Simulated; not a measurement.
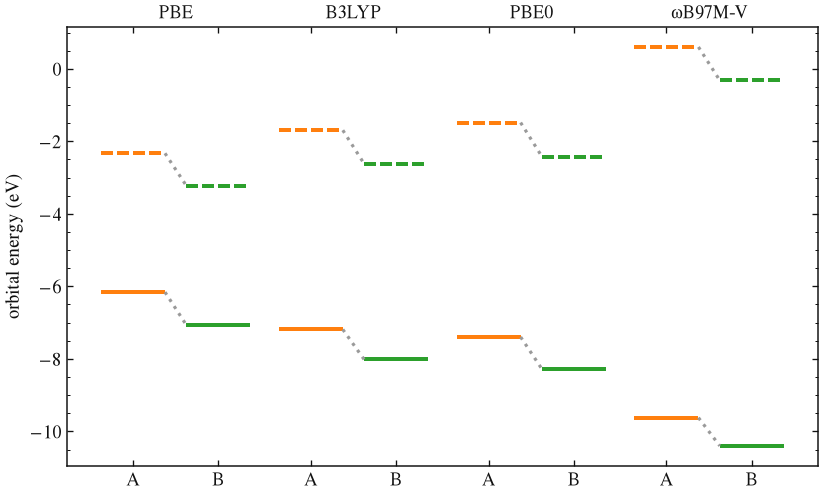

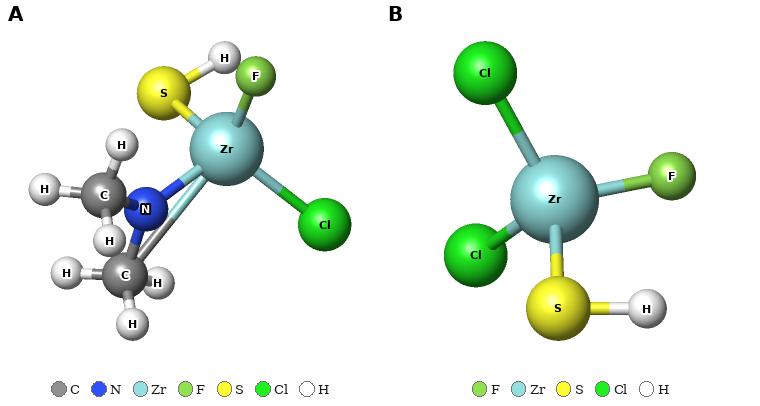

One change: A, C₂H₇ClFNSZr (SMILES C[N](C)[Zr]([F])([SH])[Cl]), becomes B, ZrHSCl₂F (SMILES [F][Zr]([SH])([Cl])[Cl]). C₂H₆N (bound through N) on Zr is replaced by Cl. HOMO (solid) and LUMO (dashed) computed in def2-TZVPP at PBE0-D4/def2-TZVP geometries, both minima by their frequencies, gas phase. Empty levels above zero depend strongly on the basis.

Question: What does the change do to HOMO and LUMO?

Answer: PBE: the HOMO falls by 0.91 eV, the LUMO falls by 0.89 eV, and the separation goes from 3.83 to 3.84 eV. B3LYP: the HOMO falls by 0.83 eV, the LUMO falls by 0.93 eV, and the separation goes from 5.49 to 5.40 eV. PBE0: the HOMO falls by 0.89 eV, the LUMO falls by 0.94 eV, and the separation goes from 5.91 to 5.86 eV. ωB97M-V: the HOMO falls by 0.78 eV, the LUMO falls by 0.92 eV, and the separation goes from 10.22 to 10.08 eV.

Question: Do the functionals agree on the effect?

Answer: They agree on the direction for both levels; the HOMO shift lies between −0.91 and −0.78 eV and the LUMO shift between −0.94 and −0.89 eV, while the separations themselves differ by up to 6.4 eV between functionals.

Caveats: core potentials past krypton; one conformer of each flexible molecule.
